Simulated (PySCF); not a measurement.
# C3H5O4S (doublet): what the fields show

Input file:

```
{"job": {"kind": "epr", "basis": "pcH-1"}, "charge": 0, "multiplicity": 2}
C     -1.584008     0.676802     0.295143
S     -0.645675    -0.853650     0.139052
O     -1.255128    -1.668672    -0.883438
O     -0.405719    -1.438785     1.416332
C      0.936130    -0.456150    -0.680161
C      1.848183     0.583012     0.263615
O      1.172545     1.286604     0.956242
O      2.990273     0.367176    -0.044934
H     -1.062860     1.331786     0.980521
H     -2.555979     0.398490     0.685107
H     -1.678716     1.112369    -0.690461
H      0.747758     0.041649    -1.627238
H      1.488805    -1.380144    -0.827509
```

Command:

```sh
OMP_NUM_THREADS=1 python probes_run.py task.json out
```

Geometry: GFN2-xTB.

Method: UKS B3LYP, pcH-1 on C H O S, non-relativistic, mean-field spin-orbit, GIAO in PySCF 2.14.0, density-fitted response routines.

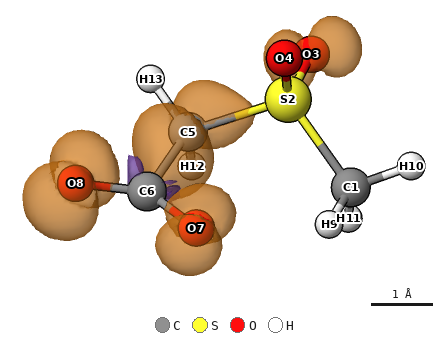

Figure 1. Isosurfaces of the spin density (α minus β) at +0.03 (orange) and −0.03 e/Å³ (purple), seen at a tilt.

Question: Describe the spin distribution.

Answer: The unpaired spin (1 electron) lies mostly on O8 (about 0.4), C5 (about 0.2), O7 (about 0.2) and O3 (about 0.1), in electrons by Hirshfeld's partition.

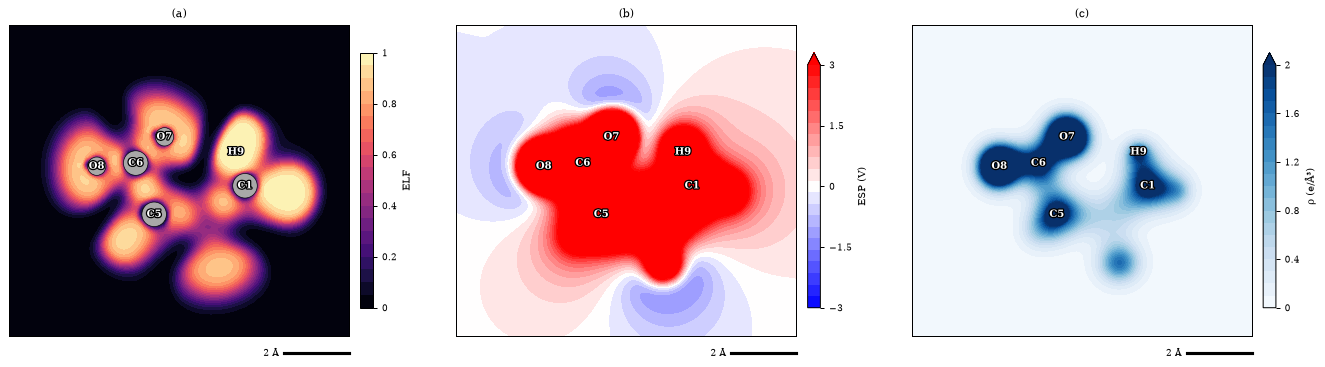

Figure 2. (a) electron localisation function; (b) electrostatic potential; (c) electron density on the plane of atoms C5, C6 and O7. Grey discs cover the atomic cores in the ELF map.

Question: What do the fields say about this system?

Answer:
- The section cuts through C, O and H sites.
- C–O (1.20 Å): ρ at the midpoint is about 3.3 e/Å³; the ELF peaks at about 0.85 between the atoms: a multiple bond.
- C–C (1.67 Å): the density is about 1.1 e/Å³ at the midpoint; the ELF peaks at about 0.90 between the atoms; a shared electron pair.
- C–H (1.08 Å): ρ is about 2.1 e/Å³ halfway; the ELF climbs to about 1 towards the hydrogen, as it does in any bond to H (an ordinary covalent bond to hydrogen).
- The ELF also peaks beside O3, O8 and O7, away from the bonds: non-bonding electrons, paired or unpaired.
- In this plane, outside the dense part of the molecule, the potential is most negative (−1.2 V) near O3, which lies off the plane.

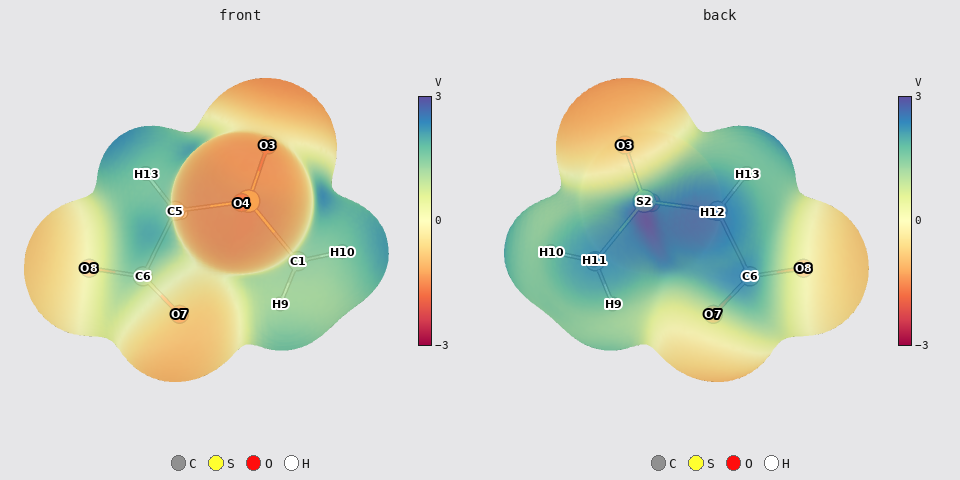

Figure 3. The molecular electrostatic potential painted on the density surface at 0.004 e/bohr³, seen from the front and from behind; red is negative and blue positive.

Question: Which sites attract a positive test charge, and which a negative one?

Answer: A positive charge is drawn to the negative regions and a negative charge to the positive ones. The most negative region (about −1.5 V) lies over O4, the most positive (about +2.7 V) over C1, S2, C5 and H12. O4 is a likely acceptor of a hydrogen bond.

The PySCF run behind this (13 atoms in its input) took 88 s on one thread of Arm Neoverse V1, with a peak memory of 1 GiB. The host was shared with other jobs, which can slow a run.
